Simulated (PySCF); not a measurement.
**C₅H₈GaN (Ga(py)H3): density, localisation and related maps**

```xyz
15

Ga   -0.0079    0.0012   -2.6663
N     0.0100   -0.0263   -0.5388
C     1.0270    0.5218    0.1320
C     1.0574    0.5610    1.5210
C    -0.0066    0.0079    2.2286
C    -1.0616   -0.5648    1.5222
C    -1.0130   -0.5620    0.1331
H     1.8363    0.9329   -0.4771
H     1.9061    1.0170    2.0334
H    -0.0127    0.0209    3.3209
H    -1.9142   -1.0121    2.0356
H    -1.8080   -1.0031   -0.4745
H     1.5583    0.0389   -2.9034
H    -0.8105    1.3445   -2.9145
H    -0.7933   -1.3539   -2.9081
```

Geometry: PBE0-D3(BJ)/def2-SVP.

Method: PySCF 2.14.0, PBE0/def2-SVPD, SCF density, gas phase.

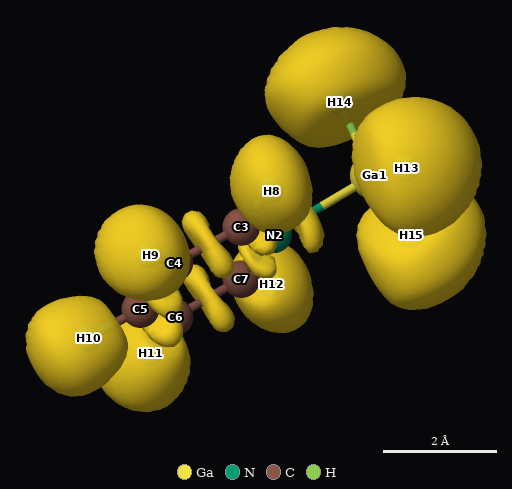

Figure 1. Isosurface of the electron localisation function at 0.85 (yellow), seen at an oblique angle. Only the valence region is drawn (cores and ρ < 0.01 e/Å³ removed).

Q: Identify the bonds, lone pairs and shells in this picture.

A: The ELF exceeds this value in four regions between bonded C–C atoms (shared pairs), two regions between bonded C–N atoms (shared pairs), eight regions around hydrogen nuclei and one lobe of the valence shell of N pointing towards Ga.


C–N (1.34 Å): the ELF peaks at about 0.90 between the atoms: a covalent bond. C–C (1.39 Å): the ELF peaks at about 0.95 between the atoms (a covalent bond).

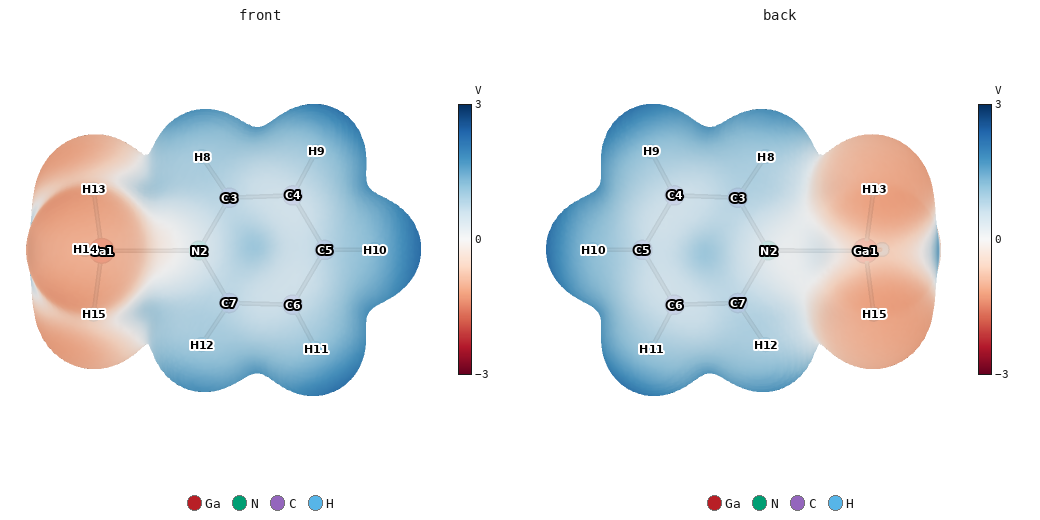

Figure 2. The electrostatic potential painted on the density surface at 0.004 e/bohr³, seen from the front and from behind; red is negative and blue positive.

Q: Where is the surface potential most negative and most positive?

A: The most negative region (about −1.2 V) lies over H13, H14 and H15, the most positive (about +2.1 V) over H9, H10 and H11.

Q: How polar is the molecule by this calculation?

A: Its dipole moment is 6.67 D.

Run time: the TDDFT PBE0/def2-SVPD run behind this (15 atoms in its input) took 3 min of wall time on one thread of Intel Xeon at 2.5 GHz, with a peak memory of 0.97 GiB. The host was shared with other jobs, which can slow a run.
